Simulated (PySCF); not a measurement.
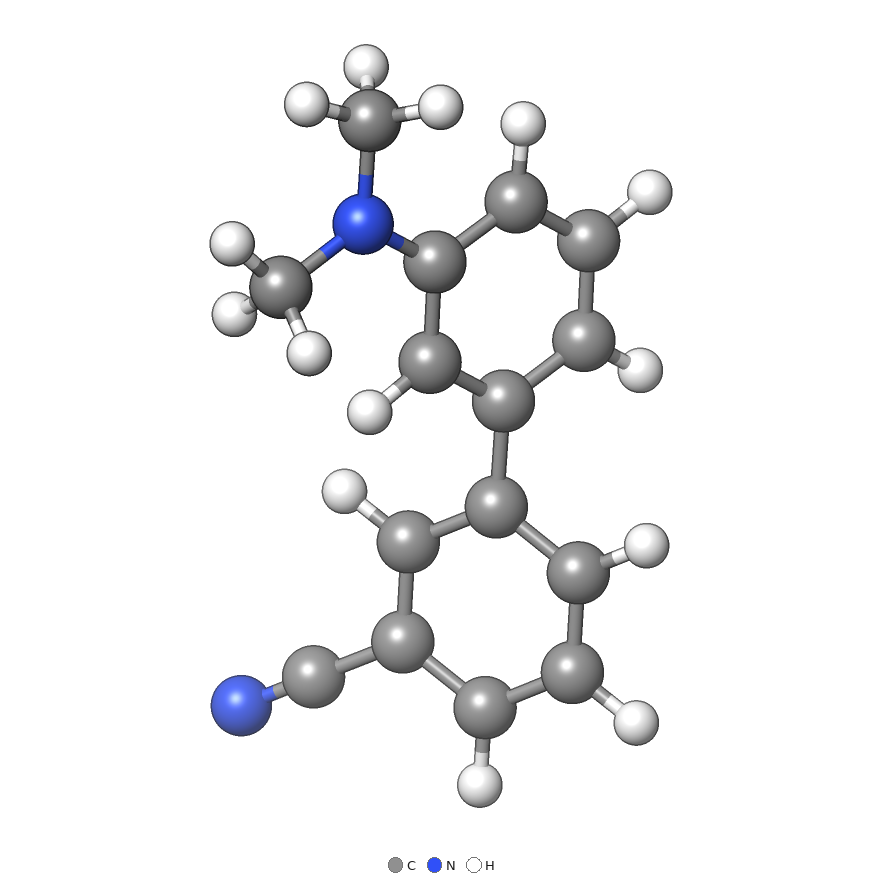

The computed structure is the end point of a GFN2-xTB optimisation. No frequency run is at hand to confirm it as a minimum. Properties computed with LC-wPBE/6-31G*, gas phase (PySCF 2.14.0). Excitations: vertical, Tamm–Dancoff approximation.

What is the mean static polarisability?

Answer. 160.1 bohr³.

Give the LUMO energy (Kohn–Sham orbital) at this level.

Answer. 0.93 eV.

Estimate the HOMO energy (Kohn–Sham orbital).

Answer. −7.86 eV.

Give the brightest of the 5 lowest singlets at this level.

Answer. 6.21 eV.

The PySCF run behind this (31 atoms in its input) took 73 s of wall time on one thread of Arm Neoverse N1, with a peak memory of 0.64 GiB. The host was shared, so the time is rough.
